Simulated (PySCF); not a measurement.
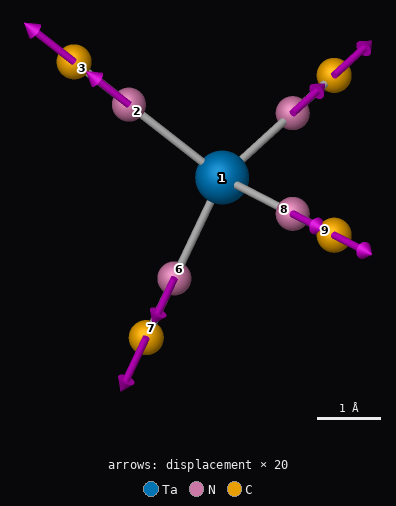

A relaxation of TaC$_{4}$N$_{4}$ (charge −1, multiplicity 3). The starting structure is drawn; purple arrows show the displacements, 20 times their true length. The two geometries are superimposed by the best rigid fit.

The picture is a ball-and-stick view, seen from a free direction.

Computed with UKS B3LYP, Ta def2-SVP with ECP60, N def2-SVP, C def2-SVP; non-relativistic Hamiltonian with scalar-relativistic core potentials; density fitting (PySCF 2.14.0).

The input:
```
mol = gto.M(atom='''
Ta    -0.00000     0.00000    -0.00000
N      1.15980     1.15980     1.15980
C      1.84110     1.84110     1.84110
N     -1.15980    -1.15980     1.15980
C     -1.84110    -1.84110     1.84110
N      1.15980    -1.15980    -1.15980
C      1.84110    -1.84110    -1.84110
N     -1.15980     1.15980    -1.15980
C     -1.84110     1.84110    -1.84110''',
    basis={'Ta': 'def2-SVP', 'N': 'def2-SVP', 'C': 'def2-SVP'},
    ecp={'Ta': 'def2-SVP'},
    charge=-1, spin=2)
mf = dft.UKS(mol, xc='B3LYP')
mf.grids.atom_grid = (50, 194)  # f atoms: at least (60, 302), unpruned
mf = mf.density_fit()  # Ta def2-universal-JKFIT, N def2-universal-JKFIT, C def2-universal-JKFIT
mf.conv_tol = 1e-08; mf.max_cycle = 55
mf.kernel(dm0)
# quasi-Newton relaxation in Cartesian coordinates to a largest gradient under 0.00045 Eh/bohr, steps kept in the point group
```

Command:
```bash
OMP_NUM_THREADS=4 python run.py
```

> What happened in the run?

The largest moves after the best rigid fit, 0.054 Å, are those of C3, C5, C7 and C9. By element the largest moves are C 0.054 Å, N 0.046 Å. Ta stays in place. Some distances before and after: Ta1–N2 2.009 → 2.055 Å, N2–C3 1.180 → 1.188 Å. Over 3 geometry steps the energy falls by 0.098 eV. Largest force component: 0.6 eV/Å at the start, 0.0024 eV/Å at the end.

Limits of the set-up: the basis has no diffuse functions, which an anion needs.

Cost: the PySCF run behind this (9 atoms in its input) needed 15 s on 4 threads of AMD EPYC 9R45 (Zen 5). The host was shared with other jobs.
